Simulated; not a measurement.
# W(100) + 1 ML Se (hollow) / vacuum / W(100): current against voltage, part 2 of 2

Does a monolayer on one electrode make the current depend on the sign of the bias? Case: W(100) + 1 ML Se (hollow) / vacuum / W(100).

unnamed code; plane-wave DFT, PBE, PAW files; relaxation of a short slab with its outermost layers held (the session's first sound run).

So far. Step 2 (Relaxing the junction's middle): The largest force component on a free atom ends at 0.0076 eV/Å, under the tolerance of 0.03, after 5 steps.

### Step 3. Current against voltage

This step: plane-wave DFT, PBE, PAW files; density and current solved under bias between two reservoirs (Landauer), middle relaxed in a short slab, bulk layers laid on.

System of this step: W(100) + 1 ML Se (hollow) / vacuum / W(100). The cell holds 30 atoms: 29 W and 1 Se. Its edges and angles: a = 3.165 Å, b = 3.165 Å, c = 62.834 Å, α = 90.0°, β = 90.0°, γ = 90.0°. It derives from W. Regions: left lead, 16 atoms (15 W and 1 Se); right lead, 14 atoms (14 W). Vacuum lies along c.

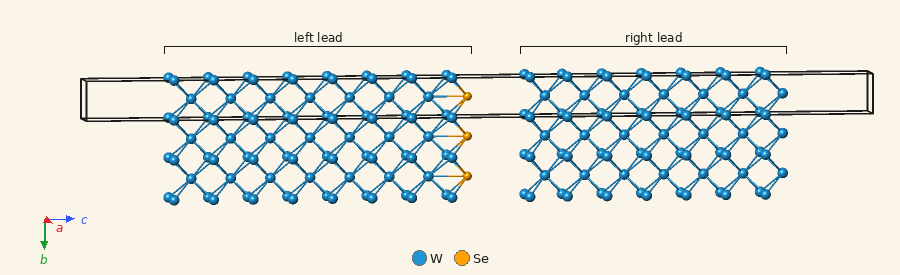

The cell of this step (tungsten blue, selenium orange). 1×3×1 cells are drawn. Some periodic images of atoms are drawn too.

input.yaml reads:

```yaml
crystal:
  lattice:
    - [3.1648, 0.0, 0.0]
    - [0.0, 3.1648, 0.0]
    - [0.0, 0.0, 62.8342552493]
  atoms:
    - { symbol: W, position: [0.0, 0.0, 0.111404201] }
    - { symbol: W, position: [0.5, 0.5, 0.1365879164] }
    - { symbol: W, position: [0.0, 0.0, 0.1617716317] }
    - { symbol: W, position: [0.5, 0.5, 0.1869553471] }
    - { symbol: W, position: [0.0, 0.0, 0.2121390625] }
    - { symbol: W, position: [0.5, 0.5, 0.2373227779] }
    - { symbol: W, position: [0.0, 0.0, 0.2625064932] }
    - { symbol: W, position: [0.5, 0.5, 0.2876902086] }
    - { symbol: W, position: [0.0, 0.0, 0.312873924] }
    - { symbol: W, position: [0.5, 0.5, 0.3380576394] }
    - { symbol: W, position: [0.0, 0.0, 0.3632413547] }
    - { symbol: W, position: [0.5, 0.5, 0.3884250701] }
    - { symbol: W, position: [0.0, 0.0, 0.4136087855] }
    - { symbol: W, position: [0.5, 0.5, 0.4382652244] }
    - { symbol: W, position: [0.0, 0.0, 0.4647840691] }
    - { symbol: Se, position: [0.5, 0.5, 0.4878019039] }
    - { symbol: W, position: [0.0, 0.0, 0.5639597794] }
    - { symbol: W, position: [0.5, 0.5, 0.5863912145] }
    - { symbol: W, position: [0.0, 0.0, 0.6115749299] }
    - { symbol: W, position: [0.5, 0.5, 0.6367586453] }
    - { symbol: W, position: [0.0, 0.0, 0.6619423606] }
    - { symbol: W, position: [0.5, 0.5, 0.687126076] }
    - { symbol: W, position: [0.0, 0.0, 0.7123097914] }
    - { symbol: W, position: [0.5, 0.5, 0.7374935068] }
    - { symbol: W, position: [0.0, 0.0, 0.7626772221] }
    - { symbol: W, position: [0.5, 0.5, 0.7878609375] }
    - { symbol: W, position: [0.0, 0.0, 0.8130446529] }
    - { symbol: W, position: [0.5, 0.5, 0.8382283683] }
    - { symbol: W, position: [0.0, 0.0, 0.8634120836] }
    - { symbol: W, position: [0.5, 0.5, 0.888595799] }
kpoints:
  mp_grid: { grid: [6, 6, 1] }
hamiltonian:
  xc: pbe
scf:
  occupations: { method: fermi_dirac, width: 0.1 }
  max_iter: 80
output:
  current_voltage:
    leads: [[5, 7], [23, 25]]
    bias: [0.5, -0.5, 1.0, -1.0]
    kmesh: [14, 14]
    de: 0.036
    electrode_ends: [15, 16]
  write_potential: true
  write_density: true
  volumetric_format: npy
  elf: true
```

Launch:

```
> dft run input.yaml --threads 4 --pin off --max-ram 15360MiB --backend cpu --events-out ev --progress --plain --runs-dir out
```

Numbers of over 12 decimals in the logs are rounded to 6 here.

Log:

```text
[...]
Crystal: 30 atoms, lattice volume = 629.345 Å³
Basis set: ecut = 420 eV, 12401 PW (Γ)
Bands: 254, of which v1, the nominal top of the filled ones, is band 211 counted from 1 (210 counted from 0)
Symmetry: 8 space group operations
[...]
k-points: 10 of 36
[...]
SCF iter   1: F=—  HF=-306621.582326 eV  |F-HF|=—  |Δ(HF+E_count)|=         —  Δρ=9.28e-3  dr2=4.49e1  ethr=1.77e-3  ⟨swp⟩=7.5  Hψ=10730  notcnv=0
[...]
SCF iter  10: F=-306621.237620 eV  HF=-306621.237620 eV  |F-HF|=4.89e-8  |Δ(HF+E_count)|=   3.32e-8  Δρ=1.56e-6  dr2=7.16e-8  ethr=2.37e-11  ⟨swp⟩=9.2  Hψ=6358  notcnv=0
SCF 1 converged in 10 iterations: F = -306621.237620 eV  dr2 = 7.16e-8
[...]
bias +0 V, iteration  1: dr2 4.89e-2 eV, mean Fermi level 15.9530 eV
bias +0 V, iteration  2: dr2 2.78e-3 eV, mean Fermi level 15.9553 eV
bias +0 V, iteration  3: dr2 6.02e-4 eV, mean Fermi level 15.9553 eV
bias +0 V, iteration  4: dr2 4.13e-5 eV, mean Fermi level 15.9557 eV
bias +0 V, iteration  5: dr2 1.82e-6 eV, mean Fermi level 15.9559 eV
bias +0 V, iteration  6: dr2 3.86e-7 eV, mean Fermi level 15.9560 eV
bias +0 V, iteration  7: dr2 8.28e-8 eV, mean Fermi level 15.9561 eV
bias +0.5 V, iteration  1: dr2 3.07e2 eV, mean Fermi level 15.9542 eV
bias +0.5 V, iteration  2: dr2 2.52e1 eV, mean Fermi level 15.9480 eV
bias +0.5 V, iteration  3: dr2 4.69e0 eV, mean Fermi level 15.9489 eV
bias +0.5 V, iteration  4: dr2 1.74e-1 eV, mean Fermi level 15.9457 eV
bias +0.5 V, iteration  5: dr2 7.99e-3 eV, mean Fermi level 15.9451 eV
bias +0.5 V, iteration  6: dr2 6.90e-4 eV, mean Fermi level 15.9448 eV
bias +0.5 V, iteration  7: dr2 2.45e-4 eV, mean Fermi level 15.9447 eV
bias +0.5 V, iteration  8: dr2 1.81e-5 eV, mean Fermi level 15.9447 eV
bias +0.5 V, iteration  9: dr2 1.72e-6 eV, mean Fermi level 15.9447 eV
bias +0.5 V, iteration 10: dr2 2.27e-7 eV, mean Fermi level 15.9447 eV
bias +0.5 V, iteration 11: dr2 5.51e-8 eV, mean Fermi level 15.9447 eV
bias -0.5 V, iteration  1: dr2 3.09e-2 eV, mean Fermi level 15.9649 eV
bias -0.5 V, iteration  2: dr2 1.16e-2 eV, mean Fermi level 15.9637 eV
bias -0.5 V, iteration  3: dr2 1.13e-3 eV, mean Fermi level 15.9630 eV
bias -0.5 V, iteration  4: dr2 7.59e-5 eV, mean Fermi level 15.9626 eV
bias -0.5 V, iteration  5: dr2 3.33e-6 eV, mean Fermi level 15.9625 eV
bias -0.5 V, iteration  6: dr2 5.85e-7 eV, mean Fermi level 15.9625 eV
bias -0.5 V, iteration  7: dr2 1.30e-7 eV, mean Fermi level 15.9625 eV
bias -0.5 V, iteration  8: dr2 2.74e-8 eV, mean Fermi level 15.9625 eV
bias +1 V, iteration  1: dr2 4.93e-1 eV, mean Fermi level 15.9410 eV
bias +1 V, iteration  2: dr2 1.11e-1 eV, mean Fermi level 15.9394 eV
bias +1 V, iteration  3: dr2 6.71e-3 eV, mean Fermi level 15.9389 eV
bias +1 V, iteration  4: dr2 4.35e-4 eV, mean Fermi level 15.9381 eV
bias +1 V, iteration  5: dr2 1.24e-4 eV, mean Fermi level 15.9380 eV
bias +1 V, iteration  6: dr2 1.06e-5 eV, mean Fermi level 15.9379 eV
bias +1 V, iteration  7: dr2 3.22e-6 eV, mean Fermi level 15.9378 eV
bias +1 V, iteration  8: dr2 8.29e-8 eV, mean Fermi level 15.9378 eV
bias -1 V, iteration  1: dr2 3.03e0 eV, mean Fermi level 15.9851 eV
bias -1 V, iteration  2: dr2 7.03e-1 eV, mean Fermi level 15.9811 eV
bias -1 V, iteration  3: dr2 2.91e-2 eV, mean Fermi level 15.9773 eV
bias -1 V, iteration  4: dr2 8.39e-3 eV, mean Fermi level 15.9761 eV
bias -1 V, iteration  5: dr2 2.18e-3 eV, mean Fermi level 15.9759 eV
bias -1 V, iteration  6: dr2 1.22e-4 eV, mean Fermi level 15.9754 eV
bias -1 V, iteration  7: dr2 2.25e-5 eV, mean Fermi level 15.9754 eV
bias -1 V, iteration  8: dr2 7.15e-6 eV, mean Fermi level 15.9753 eV
bias -1 V, iteration  9: dr2 3.43e-7 eV, mean Fermi level 15.9753 eV
bias -1 V, iteration 10: dr2 2.21e-7 eV, mean Fermi level 15.9753 eV
bias -1 V, iteration 11: dr2 4.94e-8 eV, mean Fermi level 15.9753 eV
transmission: 177 of 1764 steps passed
transmission: 355 of 1764 steps passed
[...]
transmission: 1764 of 1764 steps passed
[...]
SCF converged after 10 iterations
Free energy (F): -306621.237620 eV
[...]
Internal energy: -306620.621205 eV  (E = F + TS)
E sigma→0 (E₀):  -306620.929412 eV
Entropy (-TS):   -0.616415 eV (-20.547 meV/atom)
Fermi energy:    15.956296 eV
[...]
--- Band table (eV; the first three rows and the last of 10) ---
  k-point 0: bands = [... 207 lower, 15.4808, 15.5028, 15.5155, 15.5155, 15.6650, 15.6685, 15.7421, 15.7421, ... 39 higher]
  k-point 1: bands = [... 207 lower, 15.6724, 15.7564, 15.9478, 16.0815, 16.0820, 16.1864, 16.2134, 16.2247, ... 39 higher]
  k-point 2: bands = [... 207 lower, 15.4738, 15.5137, 15.6999, 15.8086, 15.9087, 15.9483, 16.0167, 16.1055, ... 39 higher]
  k-point 9: bands = [... 207 lower, 16.5301, 17.7158, 17.7634, 17.8594, 17.8629, 18.0133, 18.0133, 18.0976, ... 39 higher]
--- Current–voltage curve ---
  leads      : [5, 7] from 7.00 to 25.99 and [23, 25] from 36.85 to 55.83 Å, reservoirs outside 19.08 and 43.75
  electrodes : end at 30.65 and 35.44 Å
  density    : 377 bands, filled at a thermal energy of 1.000e-1 eV; current at 300 K
  bias (V)   current (A)   every other point   every other energy   edges, levels   drop (V)   electrons moved   misfit (meV)   iterations
        +0      0.0000e0            0.0000e0             0.0000e0        0.0000e0     +0.000            0.00e0           87.3   7
      +0.5     3.2853e-6           2.6355e-6            3.2876e-6       1.1696e-9     +0.477           8.59e-3           84.2   11
      -0.5    -2.1447e-6          -1.9892e-6           -2.1925e-6       6.4687e-9     -0.472          -9.69e-3           82.8   8
        +1     7.5974e-6           4.7576e-6            7.6252e-6       4.7387e-8     +0.944           1.47e-2           86.6   8
        -1    -4.2574e-6          -2.9110e-6           -4.2411e-6       1.0119e-7     -0.947          -1.87e-2           63.3   11
  At 0 V the conductance is 5.2260e-6 S, 5.2176e13 S/m².
```

It took 32 min on 4 threads of Arm Neoverse V2, shared host; peak memory 5.8 GiB; 1.5 h of CPU time.

This step gave:

* free energy: -306621.2376 eV
* energy at zero smearing: -306620.9294 eV
* Fermi energy: 15.96 eV
* conductance at 0 V: 5.22e13 S/m²
* conductance at 0 V per cell: 0.06745 G₀
* current at 0.5 V: 3.29e-6 A
* voltage drop at 0.5 V: 0.4767 V
* current at -0.5 V: -2.14e-6 A
* voltage drop at -0.5 V: -0.4723 V
* current at 1 V: 7.60e-6 A
* voltage drop at 1 V: 0.9438 V
* current at -1 V: -4.26e-6 A
* voltage drop at -1 V: -0.9473 V
* cell area: 10.02 Å²
* I/V at the lowest positive bias, per cell: 0.08480 G₀

Cell area 10.016 Å². Current through one cell, I against bias:

| bias (V) | current through one cell, I (μA) |
| --- | --- |
| -1.000 | -4.26 |
| -0.500 | -2.14 |
| 0.000 | 0 |
| 0.500 | 3.29 |
| 1.000 | 7.60 |

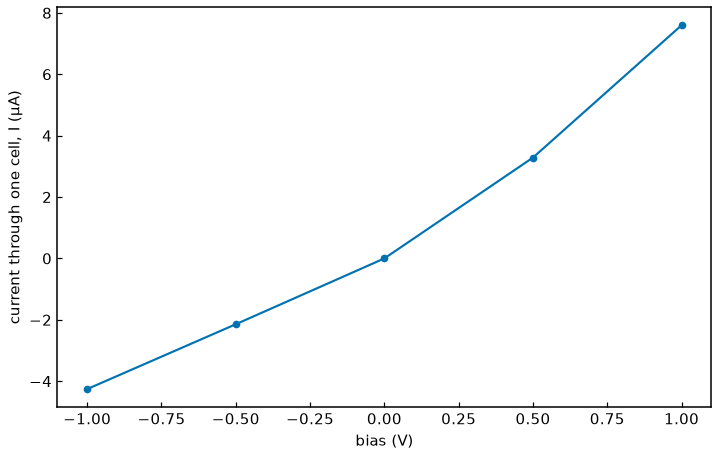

Current through one cell, I against bias.

Curves for up to five of the biases; the window between the two Fermi levels is ±V/2. Transmission per spin, zone mean against energy, zero at the mean Fermi level; read off at these points:

| energy (eV) | 0 V | 0.5 V | -0.5 V | 1 V | -1 V |
| --- | --- | --- | --- | --- | --- |
| -0.70 | - | - | - | 0.0177 | 0.0220 |
| -0.60 | - | - | - | 0.0298 | 0.0135 |
| -0.50 | - | 0.0248 | 0.0287 | 0.0181 | 0.0210 |
| -0.40 | - | 0.0560 | 0.0336 | 0.0468 | 0.0269 |
| -0.30 | - | 0.0753 | 0.0555 | 0.0650 | 0.0311 |
| -0.20 | 0.0392 | 0.0840 | 0.0898 | 0.0933 | 0.0607 |
| -0.18 | 0.0376 | 0.0844 | 0.0933 | 0.0794 | 0.0606 |
| -0.10 | 0.0528 | 0.0833 | 0.0368 | 0.0886 | 0.0867 |
| 0.00 | 0.0676 | 0.0834 | 0.0419 | 0.101 | 0.0525 |
| 0.10 | 0.0792 | 0.0689 | 0.0512 | 0.116 | 0.0502 |
| 0.20 | 0.0879 | 0.0977 | 0.0616 | 0.123 | 0.0510 |
| 0.25 | 0.0897 | 0.101 | 0.0704 | 0.133 | 0.0553 |
| 0.30 | - | 0.107 | 0.0812 | 0.139 | 0.0610 |
| 0.32 | - | 0.110 | 0.0881 | 0.140 | 0.0634 |
| 0.40 | - | 0.133 | 0.0865 | 0.127 | 0.0715 |
| 0.47 | - | 0.175 | 0.0842 | 0.119 | 0.0830 |
| 0.50 | - | 0.151 | 0.0844 | 0.0964 | 0.0807 |
| 0.60 | - | - | - | 0.115 | 0.0928 |
| 0.70 | - | - | - | 0.146 | 0.0767 |
| 0.76 | - | - | - | 0.157 | 0.0741 |

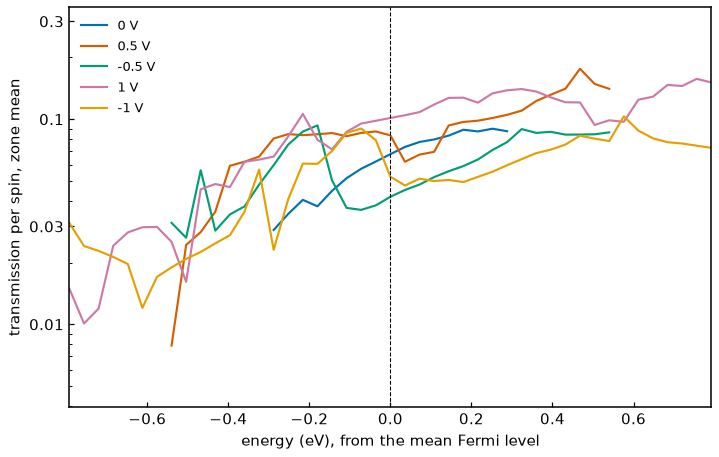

Transmission per spin, zone mean against energy.

The open channels of the leads at 0 V, zone mean by energy, zero at the Fermi level:

| energy (eV) | channels left | channels right |
| --- | --- | --- |
| -0.288 | 1.23 | 1.23 |
| -0.252 | 1.21 | 1.23 |
| -0.216 | 1.21 | 1.21 |
| -0.180 | 1.21 | 1.21 |
| -0.144 | 1.23 | 1.23 |
| -0.108 | 1.23 | 1.23 |
| -0.072 | 1.19 | 1.21 |
| -0.036 | 1.17 | 1.19 |
| 0.000 | 1.23 | 1.21 |
| 0.036 | 1.23 | 1.23 |
| 0.072 | 1.28 | 1.23 |
| 0.108 | 1.26 | 1.28 |
| 0.144 | 1.5 | 1.48 |
| 0.180 | 1.68 | 1.60 |
| 0.216 | 1.56 | 1.58 |
| 0.252 | 1.64 | 1.60 |
| 0.288 | 1.56 | 1.64 |

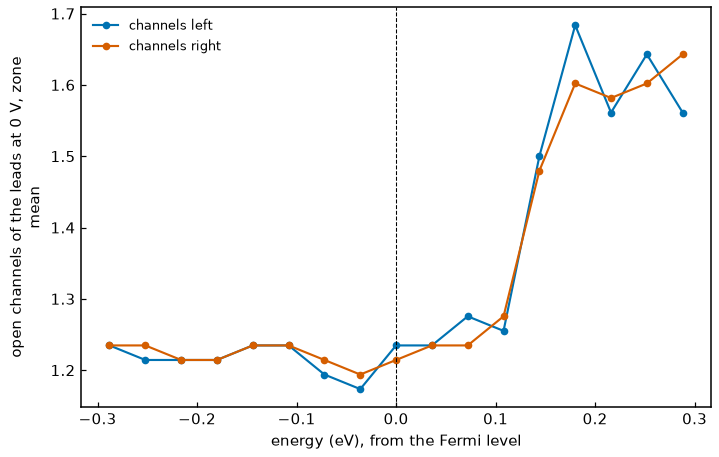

Open channels of the leads at 0 V, zone mean, plotted against energy.

The Hartree potential energy less that at 0 V, planar mean by z:

| z (Å) | 0.5 V (eV) | -0.5 V (eV) | 1 V (eV) | -1 V (eV) |
| --- | --- | --- | --- | --- |
| 0 | -0.0109 | 0.00723 | -0.0162 | 0.0216 |
| 5 | 0.228 | -0.231 | 0.463 | -0.461 |
| 10 | 0.239 | -0.245 | 0.483 | -0.482 |
| 15 | 0.233 | -0.233 | 0.471 | -0.461 |
| 20 | 0.230 | -0.224 | 0.462 | -0.442 |
| 25 | 0.220 | -0.219 | 0.424 | -0.432 |
| 30 | 0.205 | -0.202 | 0.363 | -0.405 |
| 35 | -0.261 | 0.245 | -0.511 | 0.420 |
| 40 | -0.250 | 0.244 | -0.482 | 0.477 |
| 45 | -0.244 | 0.249 | -0.478 | 0.508 |
| 50 | -0.257 | 0.254 | -0.510 | 0.516 |
| 55 | -0.262 | 0.256 | -0.519 | 0.519 |
| 60 | -0.154 | 0.151 | -0.306 | 0.311 |

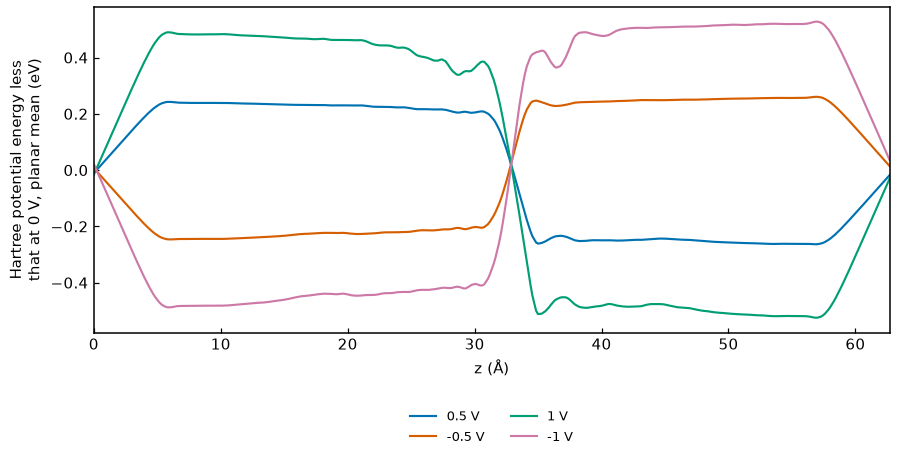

Hartree potential energy less that at 0 V, planar mean against z.

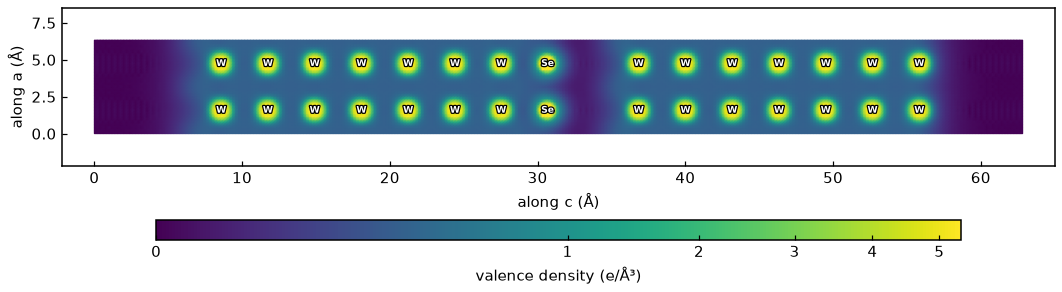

Valence density in the ca plane at fractional y = 0.500, with atoms of W and Se within 0.2 Å of it. It is the smooth field of the valence electrons, not physical close to the nuclei. The colour scale is stretched toward low values.

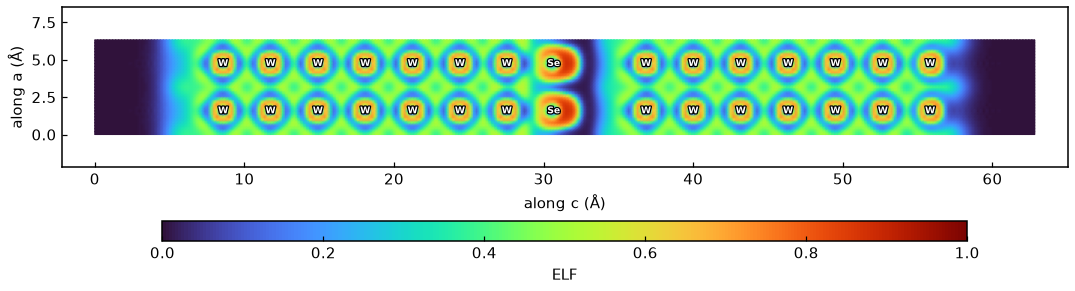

ELF in the ca plane at fractional y = 0.500, with atoms of W and Se within 0.2 Å of it. It is the smooth field of the valence electrons, not physical close to the nuclei.

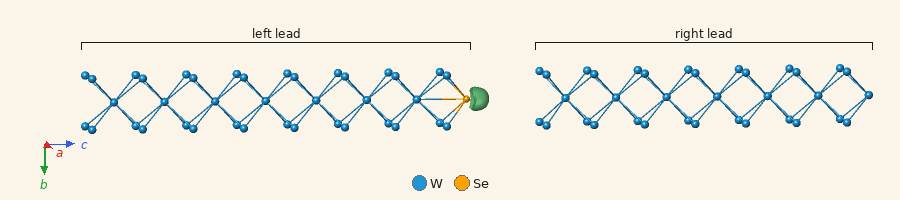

Surface of ELF = 0.8.

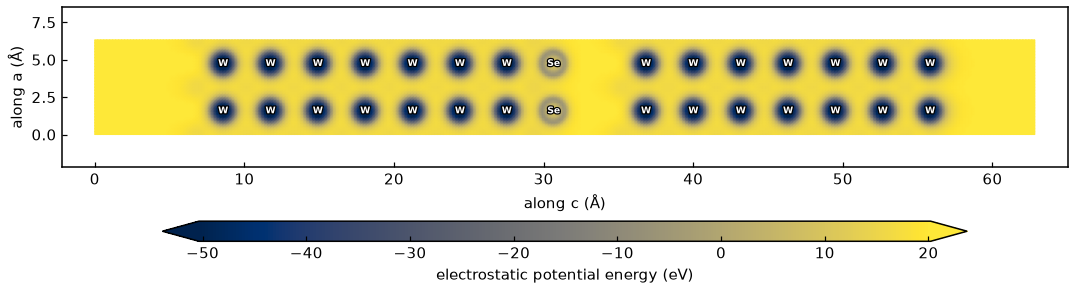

Electrostatic potential energy in the ca plane at fractional y = 0.500, with atoms of W and Se within 0.2 Å of it. With pseudopotentials it is smooth inside the atoms' cores, unlike the true potential.

The biased cycles converged, and the potential of a lead differs from one period to the next by at most 87 meV, more than the few hundredths of an eV wanted.

By hand: at 1 V the transmission averages 0.0991 per spin between −V/2 and V/2, so I ≈ G0 T V = 7.748×10⁻⁵ S × 0.0991 × 1 V = 7.7e-6 A, against 7.6e-6 A from the program's sum.

### Step 4. Differences of the sweep

This step: plane-wave DFT, PBE, PAW files; density and current solved under bias between two reservoirs (Landauer), differences of the sweep.

Table of dI/dV by differences by bias:

| bias (V) | dI/dV by differences (G0 a cell) |
| --- | --- |
| -0.750 | 0.0545 |
| -0.250 | 0.0554 |
| 0.250 | 0.0848 |
| 0.750 | 0.111 |

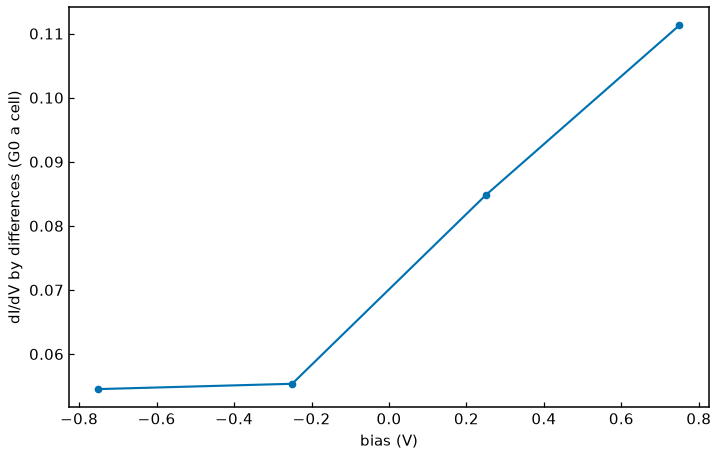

dI/dV by differences, plotted against bias.

Rectification, by row:

| \|V\| (V) | I(+V) / \|I(-V)\| |
| --- | --- |
| 0.5 | 1.532 |
| 1 | 1.784 |

### Step 5. Outcome

| Property | Result |
| --- | --- |
| conductance at 0 V | 5.2e13 S/m² |
| current density at -1 V | -4.25e13 A/m² |
| current density at -0.5 V | -2.14e13 A/m² |
| current density at 0.5 V | 3.28e13 A/m² |
| current density at 1 V | 7.59e13 A/m² |
| voltage drop at 1 V | 0.944 V |

In words: The junction passes 7.6e13 A/m² at 1 V and has a conductance of 5.2e13 S/m² at 0 V. With 0.067 G0 per surface cell the junction lies between tunnelling and contact. 94.4 % of the bias falls between the cuts in the two leads at 1 V, the rest at the reservoirs. From 0.5 to 1 V in size, I/V changes by a factor of 1.2 on the positive branch (superlinear) and 0.99 on the negative one (near linear). The conductance at 0 V is 0.80 times I/V at 0.5 V: the 0 V transmission averaged over ±0.25 eV is 0.065; the step from there to 0.085 is the change of the transmission under bias. The leads' potential fails to repeat by up to 87 meV, more than the few hundredths of an eV wanted. On every other k-point the current differs by up to 37 % (at 1 V), so the mesh isn't converged. After relaxation the Se layer stands 1.4 Å over the lower face and 4.8 Å under the upper one. A full monolayer in a 1×1 cell is an idealisation; many of these adsorbates order at lower coverage. Spin-orbit coupling is left out, which matters for W.

[Logs are printed without paths, hosts, clocks, repeated set-up lines and the standing remarks that a program may print on its own settings, such as how far it seeks lower states.]

[Hosts, paths, dates, database ids (printed as entryN), source tags and the programs' standing remarks are cut or masked in the printed files.]
